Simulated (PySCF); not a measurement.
## Electronic structure of C2H2AlF (SMILES C#[C][AlH][F]) in real space

Input

```
{"job": {"kind": "uv", "xc": "CAM-B3LYP", "basis": "def2-SVPD", "nstates": 8, "ntriplets": 3}, "charge": 0, "multiplicity": 1}
C      1.887088    -0.065360    -0.029801
C      0.678228     0.005298    -0.008980
Al    -1.256729     0.079442     0.017917
F     -2.195810    -1.265891    -0.117131
H      2.940923    -0.119164    -0.046570
H     -2.050578     1.367665     0.162990
```

Run with:

```sh
OMP_NUM_THREADS=1 python probes_run.py task.json out
```

Geometry: GFN2-xTB.

These are results of PySCF, CAM-B3LYP/def2-SVPD, SCF density, gas phase, not measurements.

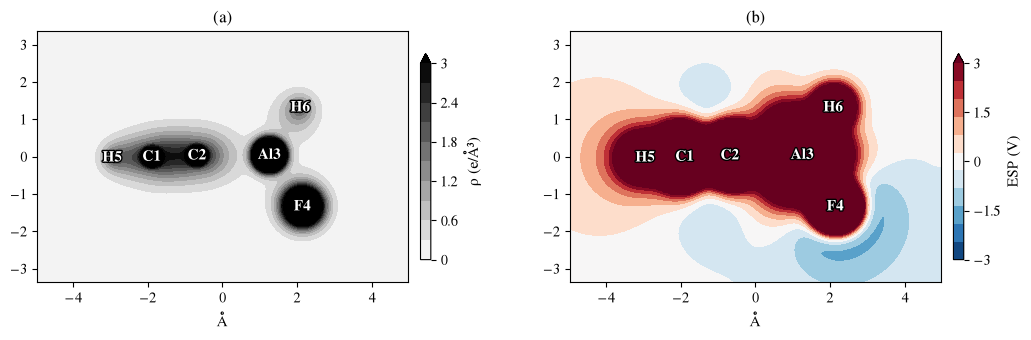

Figure 1. (a) total electron density; (b) molecular electrostatic potential on the molecular plane.

**What do the fields say about this system?**

- The plane passes through C, Al, F and H nuclei.
- C–C (1.21 Å): the density is about 2.7 e/Å³ at the midpoint.
- Al–F (1.65 Å): the density is about 0.83 e/Å³ at the midpoint.
- C–Al (1.94 Å): ρ is about 0.71 e/Å³ halfway.
- C–H (1.06 Å): the density is about 2.1 e/Å³ at the midpoint.
- Al–H (1.52 Å): the density is about 0.61 e/Å³ at the midpoint.
- In this plane, outside the dense part of the molecule, the potential is most negative (−1.5 V) near F4.

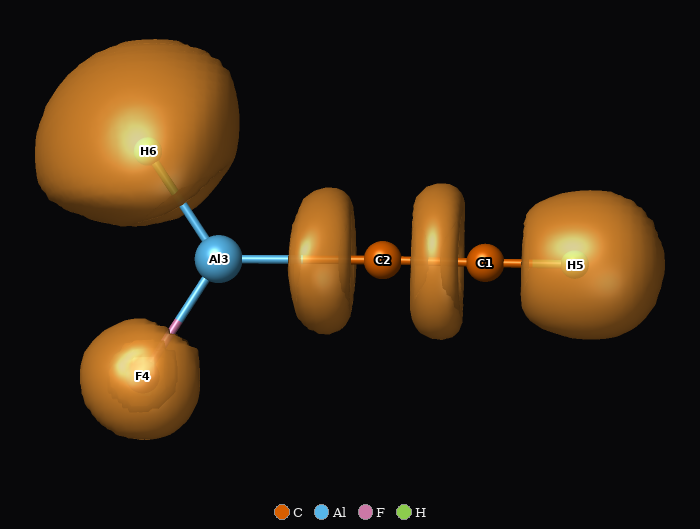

Figure 2. Isosurface of the ELF at 0.8 (orange), seen across its widest extent. Core shells and regions of very low density are left out.

**Identify the bonds, lone pairs and shells in this picture.**

The ELF exceeds this value in one region between bonded C–C atoms (shared pairs), two regions around hydrogen nuclei, one lobe of the valence shell of C pointing towards Al (polar bonds) and one region wrapped around F (its valence shell). Profiles from the grid: C–C (1.21 Å): the ELF peaks at about 0.85 between the atoms (a short, multiple covalent bond). Al–F (1.65 Å): the ELF peaks at about 0.85 in the valence shell of F, 0.6 Å from its nucleus, and is about 0.30 at the midpoint.

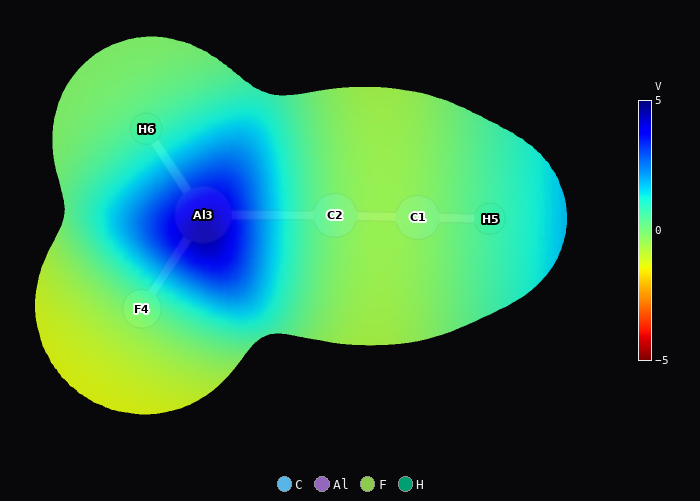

Figure 3. The electrostatic potential painted on the density surface at 0.002 e/bohr³, seen across its widest extent; the colour scale runs from red (negative) to blue (positive).

**Describe the electrostatic potential map.**

The most negative region (about −1.3 V, or −30 kcal/mol for a unit charge) lies over F4, the most positive (about +4.4 V, or +101 kcal/mol for a unit charge) over Al3.

Cost: the TDDFT CAM-B3LYP/def2-SVPD run behind this (6 atoms in its input) took 12 s of wall time on one thread of Arm Neoverse N1, with a peak memory of 0.41 GiB. The host was shared with other jobs.
